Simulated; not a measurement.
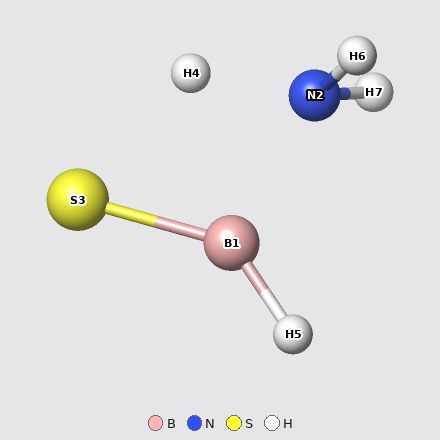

The system is the reacting system BH₄NS; the picture shows the reference structure. The first coordinate is: distance N2–H4 (bond that forms); the second: distance S3–H4 (bond that breaks). Relaxed at each point: all other coordinates. The scan uses a 9 × 9 grid. Points are written as (first, second). Energies are in kcal/mol, from a guessed transition structure relaxed with its forming and breaking bonds held. Energies and slopes of some neighbouring points disagree (a jump in structure or state, or too coarse a mesh). The reference is spin-restricted, so regions where a bond is pulled apart into radicals lie too high. Computed with RKS SPW92 (LDA)/def2-TZVP.

Its coordinates:

```json
{"atom": "B", "x (Å)": "-0.8060", "y (Å)": "0.0094", "z (Å)": "-0.5677"}
{"atom": "N", "x (Å)": "0.6278", "y (Å)": "0.2958", "z (Å)": "0.4863"}
{"atom": "S", "x (Å)": "-0.7568", "y (Å)": "-1.6814", "z (Å)": "-0.7775"}
{"atom": "H", "x (Å)": "0.5594", "y (Å)": "-1.0206", "z (Å)": "0.2492"}
{"atom": "H", "x (Å)": "-1.4595", "y (Å)": "0.9566", "z (Å)": "-0.8944"}
{"atom": "H", "x (Å)": "1.4029", "y (Å)": "0.8184", "z (Å)": "0.0659"}
{"atom": "H", "x (Å)": "0.4322", "y (Å)": "0.6218", "z (Å)": "1.4381"}
```

Range: distance N2–H4 (bond that forms) from 0.918 to 2.718 Å; distance S3–H4 (bond that breaks) from 1.224 to 2.724 Å.

### What landscape does the calculation give?

The lowest grid point is at (2.718 Å, 1.335 Å), −45 kcal/mol from a guessed transition structure relaxed with its forming and breaking bonds held. It lies at the edge of the scanned range, so the true minimum may lie outside. Some other grid points that lie below all their computed neighbours, which need not make them true minima: (1.052 Å, 2.493 Å) (24 kcal/mol higher). The highest grid point, (0.918 Å, 1.224 Å), lies 158 kcal/mol above the lowest.

```tsv
second ↓, first →	0.918	1.052	1.236	1.446	1.675	1.918	2.174	2.441	2.718
2.724	−12	−20	−9	10	28	41	45	43	43
2.493	−12	−20	−10	8	23	35	36	33	32
2.271	−10	−19	−11	4	17	25	24	21	19
2.058	−5	−17	−12	−1	10	13	9	5	4
1.855	3	−12	−12	−5	1	−1	−7	−11	−13
1.664	17	−2	−9	−9	−10	−16	−23	−27	−29
1.489	40	14	−2	−9	−18	−28	−35	−40	−41
1.335	75	39	14	−2	−19	−31	−39	−43	−45
1.224	113	69	35	8	−11	−25	−33	−37	−39
```

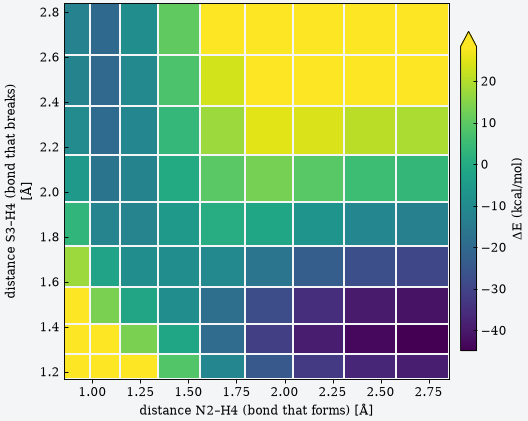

The picture shows one coloured cell a grid point, one colour for all values above the top of the scale.

Time for the 81 points that were run: 17 min on 1 thread of Arm Neoverse V1, on a shared host.
